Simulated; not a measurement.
**KC₂: a changed input and its effect**

System: KC₂ (Pnnm, 6 atoms in the cell).
Method of the first run: DFT PBE, scalar-relativistic, plane waves, PAW, spin-polarised.

The structure was built on a prototype by a generator; it need not be a known phase. Text and figures count atoms from 1; the logs count them from 0 in places.

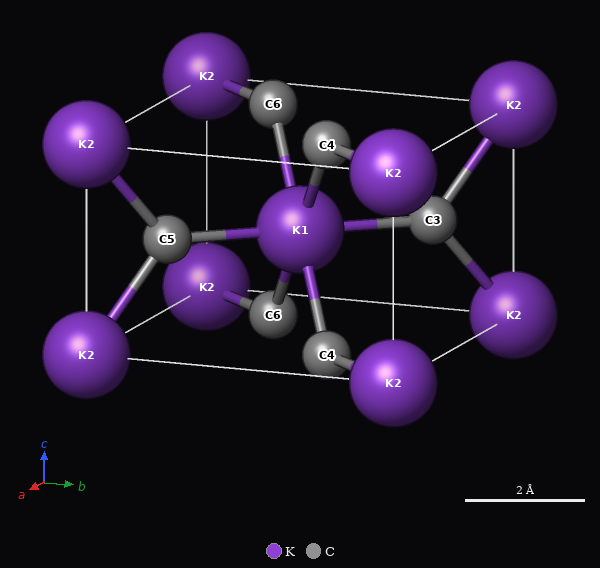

Figure 1. The structure (ball-and-stick view of the cell of the calculation, seen slightly off an axis; atoms are numbered from 1 in the order of the input). Near neighbours in the crystal (not all of them lie inside the picture): K has 6 C at 2.34 to 2.39 Å; C has 3 K at 2.34 to 2.39 Å.

The input, the first run:
```yaml
crystal:
  lattice:
    - [5.3975927882, 0.0, 0.0]
    - [0.0, 5.5619425686, 0.0]
    - [0.0, 0.0, 3.6329951459]
  atoms:
    - { symbol: K, position: [0.5, 0.5, 0.5] }
    - { symbol: K, position: [0.0, 0.0, 0.0] }
    - { symbol: C, position: [0.225, 0.825, 0.5], spin: 1.0 }
    - { symbol: C, position: [0.725, 0.675, 0.0], spin: 1.0 }
    - { symbol: C, position: [0.775, 0.175, 0.5], spin: 1.0 }
    - { symbol: C, position: [0.275, 0.325, 0.0], spin: 1.0 }
basis:
  ecutwfc: 420
kpoints:
  mp_grid: { grid: [4, 4, 6] }
hamiltonian:
  xc: pbe
scf:
  occupations: { method: gaussian, width: 0.1 }
  lower_state_search: "off"
output:
  forces: true
  stress: true
  eigenvalues: true
  populations: true
magnetization:
  spin_polarized: true
```

Launched with:
```bash
dft run input.yaml --threads 1 --pin off --max-ram 2560MiB --backend cpu --events-out ev --progress --plain --runs-dir out
```

Hardware: 1 thread of Intel Xeon (Granite Rapids), 192 GiB of memory available, shared host.

Output, shortened to warnings, some set-up lines, iterations and results (the first run):
```
Basis set: ecut = 420 eV, 2121 PW (Γ), exchange–correlation on 80×80×50 points (8 copies of the dense FFT grid, shifted against one another)
Symmetry: 8 space group operations
k-points: 36 of 96
Initial density: superposition of atomic densities (chi_scale 0.1, normalization cell, long waves kept (reshape's long-wave potential 0.00 eV rms))
[...]
SCF iter   1: F=—  HF=-4051.980032 eV  |F-HF|=—  |Δ(HF+E_count)|=         —  Δρ=2.30e-2 (↑2.30e-2 ↓1.47e-2)  dr2=2.15e0  dr2_m=5.11e-2  M=3.729 μB ∫|m|=3.729 μB  β_m=0.30  …
SCF iter   2: F=—  HF=-4051.597736 eV  |F-HF|=—  |Δ(HF+E_count)|=   3.82e-1  Δρ=1.56e-2 (↑1.56e-2 ↓9.83e-3)  dr2=1.10e0  dr2_m=2.94e-2  M=3.770 μB ∫|m|=3.770 μB  β_m=0.30  …
SCF iter   3: F=—  HF=-4051.214457 eV  |F-HF|=—  |Δ(HF+E_count)|=   3.83e-1  Δρ=7.12e-3 (↑7.12e-3 ↓6.51e-3)  dr2=9.24e-2  dr2_m=2.14e-2  M=4.034 μB ∫|m|=4.034 μB  β_m=1.00  …
SCF iter   4: F=—  HF=-4051.227000 eV  |F-HF|=—  |Δ(HF+E_count)|=   1.25e-2  Δρ=3.46e-3 (↑3.46e-3 ↓2.77e-3)  dr2=3.60e-2  dr2_m=6.62e-3  M=4.126 μB ∫|m|=4.126 μB  β_m=1.00  …
SCF iter   5: F=—  HF=-4051.236632 eV  |F-HF|=—  |Δ(HF+E_count)|=   9.63e-3  Δρ=2.67e-3 (↑2.67e-3 ↓2.25e-3)  dr2=2.80e-3  dr2_m=4.99e-3  M=4.284 μB ∫|m|=4.284 μB  β_m=1.00  …
[... 14 lines ...]
SCF iter  20: F=—  HF=-4051.294184 eV  |F-HF|=—  |Δ(HF+E_count)|=   3.90e-5  Δρ=5.53e-5 (↑5.53e-5 ↓2.82e-5)  dr2=5.30e-7  dr2_m=1.69e-6  M=5.649 μB ∫|m|=5.649 μB  β_m=0.98  …
SCF iter  21: F=-4051.294194 eV  HF=-4051.294194 eV  |F-HF|=1.87e-7  |Δ(HF+E_count)|=   1.02e-5  Δρ=1.09e-5 (↑1.09e-5 ↓7.40e-6)  dr2=7.25e-8  dr2_m=6.43e-8  M=5.662 μB …
SCF iter  22: F=-4051.294195 eV  HF=-4051.294195 eV  |F-HF|=3.74e-8  |Δ(HF+E_count)|=   3.37e-7  Δρ=5.42e-6 (↑5.42e-6 ↓3.43e-6)  dr2=8.59e-9  dr2_m=1.81e-8  M=5.663 μB …
SCF iter  23: F=-4051.294195 eV  HF=-4051.294195 eV  |F-HF|=4.95e-9  |Δ(HF+E_count)|=   7.87e-8  Δρ=2.06e-6 (↑2.06e-6 ↓1.61e-6)  dr2=5.62e-10  dr2_m=3.20e-9  M=5.662 μB …
SCF 1 converged in 23 iterations: F = -4051.294195 eV  dr2 = 5.62e-10
SCF converged after 23 iterations
Magnetization: 5.6624 μB (19.8312 up, 14.1688 down)
Absolute magnetization: 5.6624 μB (∫|ρ↑−ρ↓|, with the PAW one-centre terms)
Spin contamination: 0.0281 ħ² per cell (⟨S²⟩ above its minimum at these occupations)
Per-site moments (μB) at R_I (Å): [(0.1311341281546443, 0.9648259829556801), (0.13113412815464412, 0.9648259829556803), (0.9819489743343887, 0.9648259829556801), (0.9819489743343888, 0.9648259829556803), (0.9819489743343885, 0.9648259829556801), (0.9819489743343888, 0.9648259829556803)]
Free energy (F): -4051.294195 eV
Harris-Foulkes:  -4051.294195 eV  (|F-HF|=4.95e-9)
Internal energy: -4051.262628 eV  (E = F + TS)
E sigma→0 (E₀):  -4051.278411 eV
Entropy (-TS):   -0.031567 eV (-5.261 meV/atom)
Fermi energy:    3.617133 eV
--- Per-component energies (eV) ---
  E_band       = -214.227958
  E_kinetic    = 827.765895
  E_local      = -1585.339664  (includes V_loc(G=0)·N_el)
  E_nonlocal   = 145.285987
  E_hartree    = 513.896145
  E_xc         = -450.851659
  E_vxc        = -552.052848  (∫ρ·V_xc dr)
  E_paw        = -1955.060541  (= ΣΔE_a)
  E_vpaw       = -77.679341  (= ΣTr[D̂ρ^β])
  E_aug_tail   = 0.000001  (compensation charges beyond the density's cutoff)
  E_ewald      = -1546.958793
  E_smearing   = -0.031567  (= −TS)
  E_closure    = 0.000000  (closes the sum)
  Σ components = -4051.294195   (vs F -4051.294195, Δ=0.00e0)
--- Forces (eV/Å), atoms counted from 1 ---
  atom   1  K      0.00000000     0.00000000     0.00000000
  atom   2  K      0.00000000     0.00000000     0.00000000
  atom   3  C      0.38705462     0.18357144     0.00000000
  atom   4  C      0.38705462    -0.18357144     0.00000000
  atom   5  C     -0.38705462    -0.18357144     0.00000000
  atom   6  C     -0.38705462     0.18357144     0.00000000
  max |Σ_I F_I| component: 2.78e-17 eV/Å
--- Stress (GPa, compression-positive) ---
       10.192054       0.000000       0.000000
        0.000000      10.431763       0.000000
        0.000000       0.000000      20.225987
  P = ⅓ Tr σ = 13.6166 GPa (136.166 kbar)
--- Löwdin populations: 6 sites ---
  site symbol       q [e]    m [muB]
     0      K      8.0859     0.0525
     1      K      8.0859     0.0525
     2      C      4.3903     1.3673
     3      C      4.3903     1.3673
     4      C      4.3903     1.3673
     5      C      4.3903     1.3673
  spilling = 0.007849 (of n_electrons = 34.000000)
```

For the second run the input was changed thus:
```diff
-    - { symbol: C, position: [0.225, 0.825, 0.5], spin: 1.0 }
-    - { symbol: C, position: [0.725, 0.675, 0.0], spin: 1.0 }
-    - { symbol: C, position: [0.775, 0.175, 0.5], spin: 1.0 }
-    - { symbol: C, position: [0.275, 0.325, 0.0], spin: 1.0 }
+    - { symbol: C, position: [0.225, 0.825, 0.5] }
+    - { symbol: C, position: [0.725, 0.675, 0.0] }
+    - { symbol: C, position: [0.775, 0.175, 0.5] }
+    - { symbol: C, position: [0.275, 0.325, 0.0] }
-  populations: true
-magnetization:
-  spin_polarized: true
```

Predict how the results change.

With the same functional and potentials, the second run lies 46.5 meV per atom higher. The pressure goes from 13.62 to 9.76 GPa. The largest force goes from 0.428 to 0.398 eV/Å. The SCF takes 7 iterations against 23. On the same kind of shared host the second run took about 0.19 times as long. The two runs start from different initial densities, which also moves the count.

Output, shortened to warnings, some set-up lines, iterations and results (the second run):
```
Basis set: ecut = 420 eV, 2121 PW (Γ), exchange–correlation on 80×80×50 points (8 copies of the dense FFT grid, shifted against one another)
Symmetry: 8 space group operations
k-points: 36 of 96
Initial density: superposition of atomic densities (neutral atoms: chi_scale 0, normalization atom), corrected by the library's trained network
[...]
SCF iter   1: F=—  HF=-4051.051826 eV  |F-HF|=—  |Δ(HF+E_count)|=         —  Δρ=1.27e-2  dr2=1.19e-1  ethr=1.77e-3  ⟨swp⟩=6.8  Hψ=3926  notcnv=0
SCF iter   2: F=—  HF=-4051.025438 eV  |F-HF|=—  |Δ(HF+E_count)|=   2.64e-2  Δρ=6.14e-3  dr2=3.71e-2  ethr=3.50e-4  ⟨swp⟩=1.0  Hψ=1116  notcnv=0
SCF iter   3: F=—  HF=-4051.015312 eV  |F-HF|=—  |Δ(HF+E_count)|=   1.01e-2  Δρ=1.32e-3  dr2=1.18e-3  ethr=1.09e-4  ⟨swp⟩=2.1  Hψ=1032  notcnv=0
SCF iter   4: F=—  HF=-4051.015469 eV  |F-HF|=—  |Δ(HF+E_count)|=   1.58e-4  Δρ=3.38e-4  dr2=2.45e-4  ethr=3.46e-6  ⟨swp⟩=2.0  Hψ=1318  notcnv=0
SCF iter   5: F=—  HF=-4051.015450 eV  |F-HF|=—  |Δ(HF+E_count)|=   1.97e-5  Δρ=1.46e-4  dr2=3.32e-5  ethr=7.19e-7  ⟨swp⟩=2.2  Hψ=1355  notcnv=0
SCF iter   6: F=—  HF=-4051.015477 eV  |F-HF|=—  |Δ(HF+E_count)|=   2.68e-5  Δρ=4.17e-5  dr2=2.07e-6  ethr=9.75e-8  ⟨swp⟩=2.0  Hψ=1339  notcnv=0  defer=11
SCF iter   7: F=-4051.015478 eV  HF=-4051.015478 eV  |F-HF|=6.47e-8  |Δ(HF+E_count)|=   1.75e-6  Δρ=8.57e-6  dr2=8.60e-8  ethr=2.94e-10  ⟨swp⟩=4.9  Hψ=3398  notcnv=0
SCF 1 converged in 7 iterations: F = -4051.015478 eV  dr2 = 8.60e-8
SCF converged after 7 iterations
Free energy (F): -4051.015478 eV
Harris-Foulkes:  -4051.015478 eV  (|F-HF|=6.47e-8)
Internal energy: -4050.956786 eV  (E = F + TS)
E sigma→0 (E₀):  -4050.986132 eV
Entropy (-TS):   -0.058692 eV (-9.782 meV/atom)
Fermi energy:    3.493149 eV
--- Per-component energies (eV) ---
  E_band       = -214.533117
  E_kinetic    = 819.506752
  E_local      = -1578.591652  (includes V_loc(G=0)·N_el)
  E_nonlocal   = 145.106697
  E_hartree    = 511.930425
  E_xc         = -447.767338
  E_vxc        = -548.045771  (∫ρ·V_xc dr)
  E_paw        = -1954.182876  (= ΣΔE_a)
  E_vpaw       = -76.374706  (= ΣTr[D̂ρ^β])
  E_aug_tail   = -0.000001  (compensation charges beyond the density's cutoff)
  E_ewald      = -1546.958793
  E_smearing   = -0.058692  (= −TS)
  E_closure    = 0.000000  (closes the sum)
  Σ components = -4051.015478   (vs F -4051.015478, Δ=0.00e0)
--- Forces (eV/Å), atoms counted from 1 ---
  atom   1  K      0.00000000     0.00000000     0.00000000
  atom   2  K      0.00000000     0.00000000     0.00000000
  atom   3  C      0.15528599     0.36637271     0.00000000
  atom   4  C      0.15528599    -0.36637271     0.00000000
  atom   5  C     -0.15528599    -0.36637271     0.00000000
  atom   6  C     -0.15528599     0.36637271     0.00000000
  max |Σ_I F_I| component: 5.55e-17 eV/Å
--- Stress (GPa, compression-positive) ---
        5.764479       0.000000       0.000000
        0.000000       7.161010       0.000000
        0.000000       0.000000      16.354026
  P = ⅓ Tr σ = 9.7598 GPa (97.598 kbar)
```

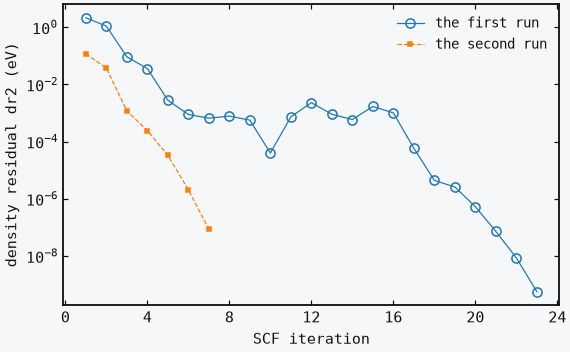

Figure 2. Convergence of the two runs: density residual dr2 against the SCF iteration. The first run takes 23 iterations in all, and the second run takes 7.

The two runs side by side:

```csv
quantity,the first run,the second run
outcome,converged,converged
free energy per atom (eV),−675.2157,−675.1692
"energy per atom, smearing taken to zero (eV)",−675.2131,−675.1644
gap on the mesh (eV),0.00,0.00
net moment of the cell (μB),5.66,–
absolute moment of the cell (μB),5.66,–
pressure (GPa),13.62,9.76
largest force (eV/Å),0.428,0.398
SCF iterations,23,7
irreducible k-points,36,36
plane waves at Γ,2121,2121
wall time (shared host),13 s,2.4 s
```
